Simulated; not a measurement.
## Geometry relaxation, with input and output: CH4Al2F2O (part 2 of 2)

Continued. System: CH4Al2F2O, SMILES [CH3][AlH][O][Al]([F])[F]. Method: RKS PBE0/STO-3G. It belongs to a series of runs on one base structure; here: start relaxed.

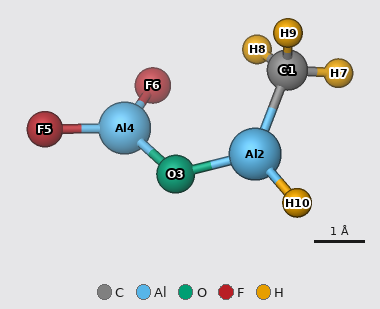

The geometry at step 22 of the log (ball-and-stick view, seen at a tilt; atoms are numbered from 1 in the order of the input).

Trajectory as extended XYZ, continued:
```
10
Properties=species:S:1:pos:R:3:forces:R:3 step=8 energy=-21488.72706
C    -0.1552   -1.4656   -0.8618    0.0246  -0.0968  -0.0669
Al   -0.4148   -0.7406    0.8839   -0.1169   0.0385   0.3362
O    -0.4162    0.9079    1.1256    0.1795  -0.0885  -0.0678
Al    0.4134    2.1473    0.3733   -0.1068  -0.0639  -0.0344
F     1.4449    3.0248    1.2776   -0.0375  -0.0254  -0.0841
F     0.1613    2.6180   -1.1703   -0.0036  -0.1066   0.2108
H    -0.7914   -2.3429   -1.0237    0.0183   0.0413   0.0085
H    -0.3748   -0.7629   -1.6710    0.0052   0.0425   0.0005
H     0.8740   -1.8082   -1.0152    0.0171   0.0092   0.0010
H    -0.6582   -1.6291    2.0846    0.0202   0.2497  -0.3038
10
Properties=species:S:1:pos:R:3:forces:R:3 step=10 energy=-21488.74160 accepted=F
C    -0.0999   -1.4055   -0.8373    0.0420  -0.1087  -0.3292
Al   -0.4099   -0.7639    0.9398   -0.6658  -0.1533   0.2234
O    -0.2424    0.8581    1.2834    0.0361  -0.3366   0.1177
Al    0.4009    2.0950    0.3765    0.3588   0.5998  -0.5806
F     1.5922    3.0196    1.0330   -0.5092  -0.3453  -0.2733
F    -0.1436    2.4837   -1.1320    0.2189  -0.1935   0.7519
H    -0.7568   -2.2374   -1.1347    0.0974   0.1579   0.2985
H    -0.2232   -0.6463   -1.6232    0.0788   0.0220   0.2236
H     0.9233   -1.7863   -0.9382    0.0173  -0.0061  -0.0636
H    -0.9576   -1.6682    2.0355    0.3257   0.3638  -0.3684
10
Properties=species:S:1:pos:R:3:forces:R:3 step=11 energy=-21488.77530
C    -0.1094   -1.4181   -0.8467   -0.0206  -0.0184  -0.0873
Al   -0.4533   -0.7526    0.9122   -0.0646  -0.2052   0.1585
O    -0.2837    0.8643    1.2425    0.0210  -0.0611   0.0960
Al    0.4220    2.0894    0.3663    0.0581   0.3245  -0.2278
F     1.5464    3.0198    1.0962   -0.1306  -0.1224  -0.1230
F    -0.0716    2.5152   -1.1342    0.0787  -0.1211   0.2836
H    -0.7659   -2.2613   -1.0911    0.0306   0.0660   0.0123
H    -0.2541   -0.6658   -1.6312    0.0029  -0.0296   0.0408
H     0.9152   -1.7904   -0.9603    0.0000   0.0157   0.0391
H    -0.8627   -1.6517    2.0490    0.0246   0.1516  -0.1922
10
Properties=species:S:1:pos:R:3:forces:R:3 step=13 energy=-21488.80184
C    -0.0855   -1.3747   -0.8435    0.0209  -0.0908   0.1026
Al   -0.4674   -0.7573    0.9252   -0.0231   0.0645   0.0168
O    -0.1567    0.8237    1.3410    0.0136  -0.0164  -0.0075
Al    0.4237    2.0544    0.3725    0.0208  -0.0216   0.0235
F     1.5779    3.0356    0.9631   -0.0078   0.0148  -0.0236
F    -0.2038    2.3889   -1.0919   -0.0164  -0.0194   0.0089
H    -0.7555   -2.1895   -1.1298   -0.0092  -0.0586  -0.0222
H    -0.1782   -0.6084   -1.6162    0.0087   0.1302  -0.0364
H     0.9328   -1.7728   -0.9162   -0.0061  -0.0075  -0.0229
H    -1.0043   -1.6511    1.9986   -0.0013   0.0049  -0.0393
10
Properties=species:S:1:pos:R:3:forces:R:3 step=15 energy=-21488.80812
C    -0.0636   -1.3378   -0.8316    0.0052   0.0102  -0.0772
Al   -0.4742   -0.7583    0.9441    0.0197   0.1111  -0.0127
O    -0.0615    0.7898    1.4163   -0.0362  -0.0177  -0.0596
Al    0.4126    2.0189    0.3822    0.1339  -0.0598  -0.0199
F     1.5931    3.0454    0.8359   -0.1168  -0.0402  -0.0166
F    -0.3071    2.2491   -1.0622   -0.0024   0.0042   0.0717
H    -0.7619   -2.1033   -1.1881    0.0315   0.0521   0.0274
H    -0.0839   -0.5217   -1.5652   -0.0031  -0.0552   0.0534
H     0.9366   -1.7838   -0.8908   -0.0300   0.0110   0.0069
H    -1.1072   -1.6494    1.9624   -0.0018  -0.0157   0.0267
10
Properties=species:S:1:pos:R:3:forces:R:3 step=17 energy=-21488.81128
C    -0.0652   -1.3341   -0.8316   -0.0017   0.0035  -0.0120
Al   -0.4723   -0.7594    0.9463    0.0019   0.0170  -0.0126
O    -0.0628    0.7889    1.4126    0.0035  -0.0085  -0.0021
Al    0.4302    2.0019    0.3710    0.0121   0.0111   0.0198
F     1.5684    3.0627    0.8442   -0.0152  -0.0113  -0.0046
F    -0.2983    2.2348   -1.0664   -0.0009  -0.0075  -0.0102
H    -0.7752   -2.0841   -1.1937    0.0050   0.0101   0.0062
H    -0.0721   -0.5133   -1.5577    0.0044  -0.0119   0.0075
H     0.9270   -1.7960   -0.8908   -0.0090   0.0029  -0.0007
H    -1.0967   -1.6527    1.9691   -0.0002  -0.0054   0.0087
10
Properties=species:S:1:pos:R:3:forces:R:3 step=19 energy=-21488.81227
C    -0.0733   -1.3106   -0.8326    0.0071  -0.0226   0.0096
Al   -0.4574   -0.7603    0.9581   -0.0696  -0.0963   0.0020
O    -0.0525    0.7855    1.4362    0.0337   0.0308   0.0478
Al    0.4358    1.9823    0.3732   -0.0865   0.0325  -0.1565
F     1.5076    3.1096    0.8450    0.0064   0.0052   0.0094
F    -0.2449    2.1192   -1.1042    0.0754  -0.0065   0.1168
H    -0.8190   -2.0150   -1.2150    0.0140   0.0202   0.0098
H    -0.0363   -0.4710   -1.5358    0.0030  -0.0054  -0.0009
H     0.8945   -1.8211   -0.8986   -0.0156   0.0087  -0.0126
H    -1.0716   -1.6698    1.9766    0.0320   0.0333  -0.0255
10
Properties=species:S:1:pos:R:3:forces:R:3 step=20 energy=-21488.81282
C    -0.0762   -1.3092   -0.8330   -0.0036  -0.0075   0.0070
Al   -0.4586   -0.7598    0.9583   -0.0282  -0.0915   0.0103
O    -0.0542    0.7864    1.4376    0.0241   0.0300   0.0345
Al    0.4354    1.9824    0.3736   -0.0575   0.0386  -0.1333
F     1.4962    3.1186    0.8515   -0.0176  -0.0151  -0.0013
F    -0.2271    2.1042   -1.1132    0.0688  -0.0027   0.1100
H    -0.8265   -2.0072   -1.2173    0.0045   0.0119   0.0040
H    -0.0347   -0.4673   -1.5329    0.0036  -0.0027  -0.0084
H     0.8879   -1.8258   -0.9020   -0.0098   0.0090  -0.0013
H    -1.0592   -1.6735    1.9805    0.0156   0.0301  -0.0214
10
Properties=species:S:1:pos:R:3:forces:R:3 step=22 energy=-21488.81493
C    -0.0982   -1.2969   -0.8365   -0.0038  -0.0057  -0.0008
Al   -0.4396   -0.7671    0.9685   -0.0158  -0.0325  -0.0029
O    -0.0576    0.7886    1.4442    0.0247   0.0135   0.0090
Al    0.4410    1.9760    0.3726    0.0111   0.1016  -0.1265
F     1.4023    3.1850    0.8948   -0.1128  -0.1220  -0.0685
F    -0.0969    2.0003   -1.1713    0.0894   0.0102   0.1896
H    -0.8781   -1.9594   -1.2250    0.0064   0.0112   0.0073
H    -0.0368   -0.4397   -1.5169    0.0046  -0.0016  -0.0015
H     0.8459   -1.8456   -0.9296   -0.0112   0.0107   0.0012
H    -0.9992   -1.6925    2.0020    0.0074   0.0147  -0.0070
10
Properties=species:S:1:pos:R:3:forces:R:3 step=24 energy=-21488.81051 accepted=F
C    -0.1346   -1.2776   -0.8431   -0.0137  -0.0666  -0.0360
Al   -0.4123   -0.7817    0.9824    0.0007  -0.0231  -0.0585
O    -0.0152    0.7726    1.4545    0.0548   0.0152   0.0425
Al    0.4841    1.9470    0.3695    0.0333   0.5300  -0.1661
F     1.2096    3.3071    0.9385   -0.2368  -0.5260  -0.2545
F     0.1101    1.8458   -1.2271    0.1616   0.0257   0.4020
H    -0.9549   -1.8904   -1.2344    0.0641   0.0367   0.0229
H    -0.0448   -0.3994   -1.4956   -0.0015  -0.0015   0.0457
H     0.7820   -1.8665   -0.9718   -0.0610   0.0221   0.0025
H    -0.9410   -1.7080    2.0299   -0.0015  -0.0125  -0.0005
10
Properties=species:S:1:pos:R:3:forces:R:3 step=25 energy=-21488.81975
C    -0.1180   -1.2794   -0.8378    0.0055   0.0000  -0.0371
Al   -0.4253   -0.7768    0.9787    0.0066   0.0308   0.0195
O    -0.0301    0.7771    1.4584   -0.0032  -0.0148   0.0038
Al    0.4500    1.9591    0.3716    0.0043  -0.0004   0.0106
F     1.2954    3.2436    0.9000   -0.0144  -0.0039  -0.0069
F     0.0276    1.8975   -1.2017    0.0106  -0.0033  -0.0052
H    -0.9187   -1.9113   -1.2336   -0.0025   0.0022  -0.0037
H    -0.0395   -0.4045   -1.4950   -0.0011  -0.0090   0.0121
H     0.8106   -1.8493   -0.9523   -0.0059   0.0005  -0.0024
H    -0.9689   -1.7073    2.0146    0.0002  -0.0021   0.0091
10
Properties=species:S:1:pos:R:3:forces:R:3 step=27 energy=-21488.82248
C    -0.1484   -1.2539   -0.8409   -0.0327  -0.0170  -0.0458
Al   -0.4101   -0.7884    0.9935    0.0580  -0.0371   0.0179
O    -0.0048    0.7643    1.4783   -0.0011  -0.0079  -0.0240
Al    0.4740    1.9265    0.3677    0.0302   0.2958  -0.1085
F     1.1260    3.3270    0.9021   -0.1141  -0.2878  -0.1210
F     0.2190    1.7520   -1.2421    0.0661   0.0098   0.2408
H    -0.9835   -1.8310   -1.2522    0.0334   0.0285   0.0188
H    -0.0332   -0.3520   -1.4583    0.0101  -0.0181   0.0237
H     0.7515   -1.8629   -0.9862   -0.0366   0.0225   0.0091
H    -0.9077   -1.7329    2.0411   -0.0133   0.0113  -0.0110
10
Properties=species:S:1:pos:R:3:forces:R:3 step=29 energy=-21488.83051
C    -0.1672   -1.2414   -0.8432    0.0102  -0.0552  -0.0374
Al   -0.3690   -0.8049    1.0058   -0.0344  -0.0010  -0.0152
O    -0.0084    0.7626    1.4809    0.0040   0.0005  -0.0115
Al    0.4538    1.9268    0.3653    0.0247   0.0128  -0.0823
F     0.9787    3.3754    0.8874   -0.0237  -0.0319  -0.0191
F     0.3843    1.6693   -1.2492    0.0044   0.0111   0.1085
H    -1.0619   -1.7145   -1.2650    0.0774   0.0464   0.0356
H     0.0373   -0.3302   -1.4257   -0.0062  -0.0344   0.0229
H     0.6645   -1.9358   -1.0155   -0.0726   0.0533   0.0012
H    -0.8291   -1.7585    2.0621    0.0162  -0.0016  -0.0026
10
Properties=species:S:1:pos:R:3:forces:R:3 step=31 energy=-21488.83183
C    -0.1725   -1.2367   -0.8429   -0.0001  -0.0324  -0.0259
Al   -0.3658   -0.8077    1.0082   -0.0102  -0.0020  -0.0150
O    -0.0124    0.7624    1.4803    0.0069  -0.0004   0.0012
Al    0.4568    1.9228    0.3639   -0.0043  -0.0048  -0.0561
F     0.9403    3.3866    0.8811   -0.0068  -0.0091  -0.0108
F     0.4258    1.6465   -1.2480    0.0080   0.0130   0.0665
H    -1.0766   -1.6858   -1.2681    0.0337   0.0223   0.0198
H     0.0508   -0.3252   -1.4174    0.0001  -0.0142   0.0177
H     0.6423   -1.9472   -1.0224   -0.0338   0.0266   0.0053
H    -0.8057   -1.7669    2.0681    0.0066   0.0010  -0.0028
10
Properties=species:S:1:pos:R:3:forces:R:3 step=33 energy=-21488.83280
C    -0.1838   -1.2310   -0.8438    0.0079  -0.0157  -0.0300
Al   -0.3485   -0.8154    1.0122   -0.0156  -0.0011  -0.0013
O    -0.0098    0.7598    1.4800    0.0214  -0.0050   0.0134
Al    0.4612    1.9179    0.3623   -0.0389   0.0206  -0.0350
F     0.8423    3.4165    0.8674    0.0037  -0.0369  -0.0206
F     0.5164    1.6058   -1.2424    0.0200   0.0192   0.0480
H    -1.1165   -1.6112   -1.2747    0.0409   0.0204   0.0185
H     0.0972   -0.3222   -1.3989   -0.0137  -0.0341   0.0072
H     0.5824   -1.9898   -1.0372   -0.0302   0.0291   0.0029
H    -0.7579   -1.7816    2.0781    0.0045   0.0036  -0.0030
10
Properties=species:S:1:pos:R:3:forces:R:3 step=34 energy=-21488.83326
C    -0.1854   -1.2308   -0.8443    0.0030  -0.0069  -0.0151
Al   -0.3473   -0.8156    1.0121    0.0014   0.0045  -0.0011
O    -0.0083    0.7594    1.4805    0.0049  -0.0017   0.0074
Al    0.4544    1.9200    0.3618   -0.0044   0.0135   0.0045
F     0.8321    3.4194    0.8664   -0.0068  -0.0291  -0.0195
F     0.5323    1.6022   -1.2398    0.0087   0.0156   0.0099
H    -1.1211   -1.6022   -1.2745    0.0171   0.0072   0.0063
H     0.1025   -0.3249   -1.3996   -0.0073  -0.0174   0.0050
H     0.5735   -1.9958   -1.0389   -0.0159   0.0153   0.0040
H    -0.7498   -1.7829    2.0792   -0.0009  -0.0009  -0.0013
10
Properties=species:S:1:pos:R:3:forces:R:3 step=36 energy=-21488.83348
C    -0.1891   -1.2294   -0.8447   -0.0013   0.0002  -0.0015
Al   -0.3424   -0.8170    1.0130   -0.0032   0.0054   0.0007
O    -0.0027    0.7574    1.4836   -0.0012  -0.0103   0.0060
Al    0.4537    1.9186    0.3631    0.0089   0.0149  -0.0152
F     0.8068    3.4260    0.8595   -0.0050  -0.0082   0.0010
F     0.5611    1.5980   -1.2360   -0.0008   0.0001   0.0068
H    -1.1296   -1.5899   -1.2730    0.0019   0.0005   0.0014
H     0.1068   -0.3265   -1.3997    0.0008  -0.0044   0.0010
H     0.5605   -2.0021   -1.0421   -0.0013   0.0026  -0.0002
H    -0.7421   -1.7865    2.0792    0.0011  -0.0009   0.0000
```

This output came from the following input.

Input file:
```yaml
crystal:
  periodic: [false, false, false]
  atoms:
    - { symbol: C, position_ang: [-0.2313, -1.6395, -0.9464] }
    - { symbol: Al, position_ang: [-0.4084, -0.6005, 0.7594] }
    - { symbol: O, position_ang: [-1.1545, 1.0915, 0.7733] }
    - { symbol: Al, position_ang: [0.3836, 2.2033, 0.4671] }
    - { symbol: F, position_ang: [1.2912, 2.8066, 1.8305] }
    - { symbol: F, position_ang: [0.7554, 2.6402, -1.221] }
    - { symbol: H, position_ang: [-0.8266, -2.5386, -0.8759] }
    - { symbol: H, position_ang: [-0.6609, -0.9557, -1.7821] }
    - { symbol: H, position_ang: [0.7879, -1.8054, -1.1334] }
    - { symbol: H, position_ang: [0.1466, -1.2531, 2.1314] }
basis:
  gaussian: { orbitals: STO-3G }
hamiltonian:
  xc: pbe0
relax:
  f_tol: 0.02
  max_steps: 40
scf:
  lower_state_search: "off"
```

Launch command:
```bash
dft run input.yaml --threads 1 --pin off --max-ram 2048MiB --backend cpu --events-out ev --progress --plain --runs-dir out
```

Results in brief:

| quantity | value |
| --- | --- |
| outcome | converged |
| total energy | −21488.8335 eV |
| mean-field energy | −21488.8335 eV |
| largest force (length of the vector) at the end | 0.023 eV/Å |
| hardware | 1 thread of Arm Neoverse V1, 24 GiB of memory available, shared host |
| wall time | 87 s |
| peak memory | 0.14 GiB |
